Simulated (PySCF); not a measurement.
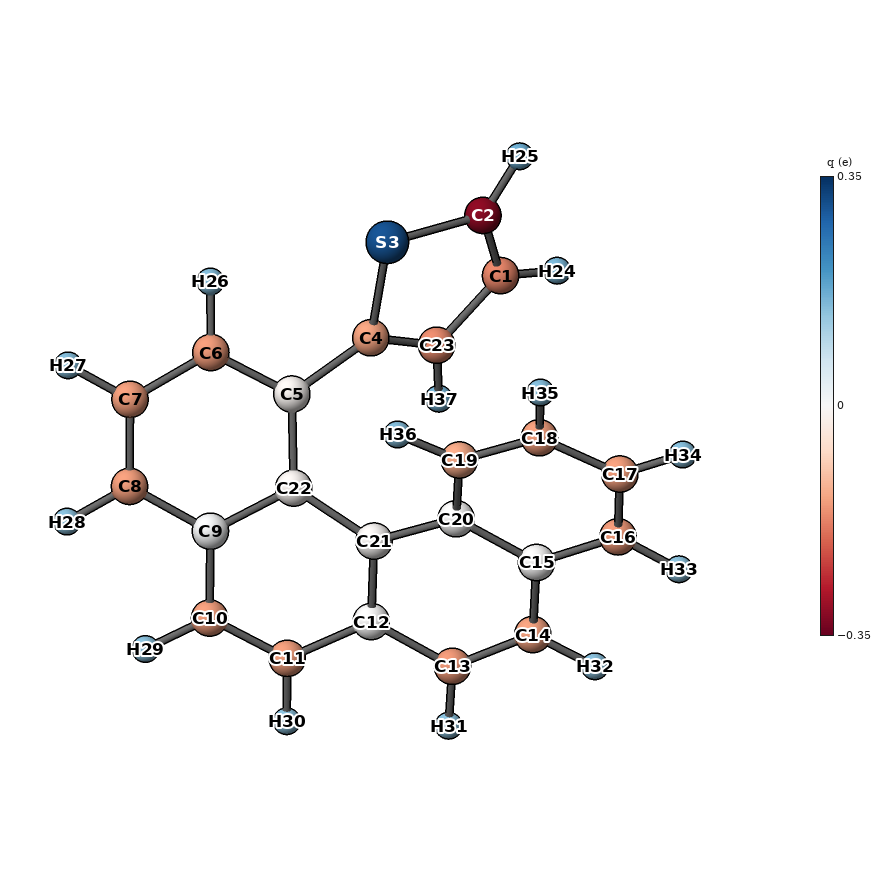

Atoms are coloured by their IAO charges. Computed geometry: GFN2-xTB optimisation. No frequency run is at hand to confirm it as a minimum. Properties computed with PBE0/6-31G*, gas phase (PySCF 2.14.0).

### Which atom carries the highest charge (most positive or least negative)?

S3 (0.30 e).

### And the lowest?

C2 (−0.31 e).

List the IAO charges.

| atom | value (e) |
| --- | --- |
| C1 | −0.17 |
| C2 | −0.31 |
| S3 | 0.30 |
| C4 | −0.14 |
| C5 | −0.01 |
| C6 | −0.15 |
| C7 | −0.15 |
| C8 | −0.15 |
| C9 | 0.00 |
| C10 | −0.15 |
| C11 | −0.15 |
| C12 | 0.00 |
| C13 | −0.15 |
| C14 | −0.14 |
| C15 | 0.00 |
| C16 | −0.15 |
| C17 | −0.15 |
| C18 | −0.15 |
| C19 | −0.13 |
| C20 | 0.00 |
| C21 | −0.01 |
| C22 | −0.01 |
| C23 | −0.17 |
| H24 | 0.16 |
| H25 | 0.17 |
| H26 | 0.15 |
| H27 | 0.15 |
| H28 | 0.15 |
| H29 | 0.15 |
| H30 | 0.15 |
| H31 | 0.15 |
| H32 | 0.15 |
| H33 | 0.14 |
| H34 | 0.15 |
| H35 | 0.15 |
| H36 | 0.15 |
| H37 | 0.16 |

Timing: the PySCF run behind this (37 atoms in its input) took 27 s of wall time on 2 threads of Intel Xeon 6975P-C, with a peak memory of 1.1 GiB. The host was shared with other jobs.
